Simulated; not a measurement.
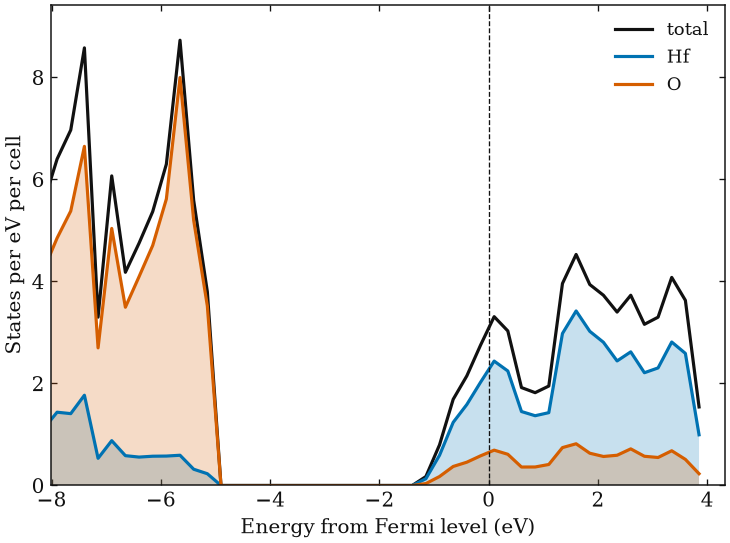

Density of states. Energies are counted from the Fermi level. The partial curves are projected on Löwdin-orthogonalised atomic shells.

Structure: LiHfO₂, space group P1, 8 atoms in the cell; a = 2.81 Å, b = 4.75 Å, c = 6.03 Å, α = 88.53°, β = 90.36°, γ = 91.48°.

Computed with an electronic-structure code: DFT with PBE, PAW plane waves, no spin polarisation, 6×4×3 k mesh, Fermi-Dirac smearing of 0.1 eV.

Metal or insulator, and how many states lie at the Fermi level?

It is a metal. The density of states at the Fermi level is about 3 per eV and cell (mean within 0.25 eV), or 0.38 per atom.

What carries the states at the Fermi level?

By projected weight, the states within 0.3 eV of the Fermi level are Hf (75 %) and O (20 %).

The structure was built from a prototype or by substitution, so it need not be a known phase. The atoms aren't at rest in this cell (largest force 4.5 eV/Å), so the relaxed material can differ. The cell is at 33 GPa in this functional. Spin-orbit coupling is left out, which matters for Hf.

Time and hardware: the run behind this (8 atoms in its input) took 65 s on 2 threads (processor not recorded). The program was a development build.
